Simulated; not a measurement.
The electronic bands computed for Sn wire along [111], 14 atoms a period, H-terminated.

Level of theory: DFT PBE, plane waves, PAW; relaxation at a fixed period; PAW set soft_1. Settings: stretch 1.1, cutoff 420 eV, 1×1×5 k-mesh, Fermi-Dirac occupations, smearing width 0.05 eV, PAW set soft 1. Values taken over the cell's volume include its vacuum. The program's warnings: k point list ram cut and stress SCF threshold loose.

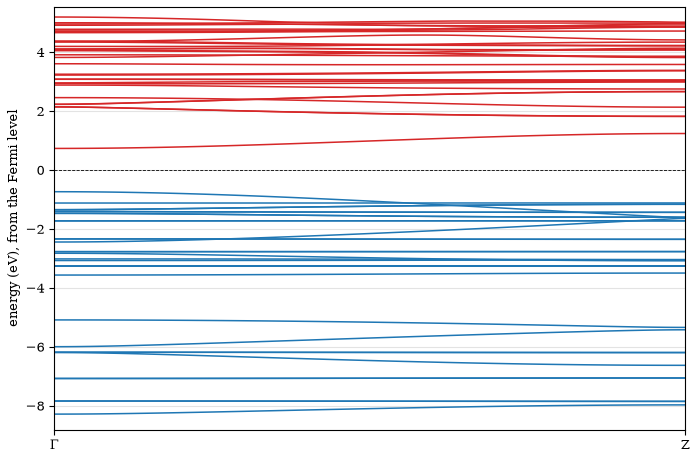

Electronic bands along the path; lines of filled and empty bands in two colours.

Question: Read off the main features.

The path shows a direct gap of 1.47 eV (valence top at Γ, conduction bottom at Γ). The 214 valence electrons fill 107 bands exactly, which allows a gap.

The electronic bands at the labelled points (eV, zero at the Fermi level; v1 is the highest filled band, c1 the lowest empty one):

```tsv
point	v4	v3	v2	v1	c1	c2	c3	c4
Γ	-1.34	-1.34	-1.12	-0.73	0.74	2.14	2.15	2.23
Z	-1.43	-1.16	-1.16	-1.12	1.24	1.82	1.82	2.14
```

The run (relaxation of atoms and bands, PBE, Sn7H9, 32 atoms, k-mesh 1×1×5, cutoff 420 eV) took 7.4 min on 4 threads of Arm Neoverse V2, shared host.

[Logs are printed without paths, hosts, clocks, repeated set-up lines and the standing remarks that a program may print on its own settings, such as how far it seeks lower states.]

[Hosts, paths, dates, database ids (printed as entryN), source tags and the programs' standing remarks are cut or masked in the printed files.]
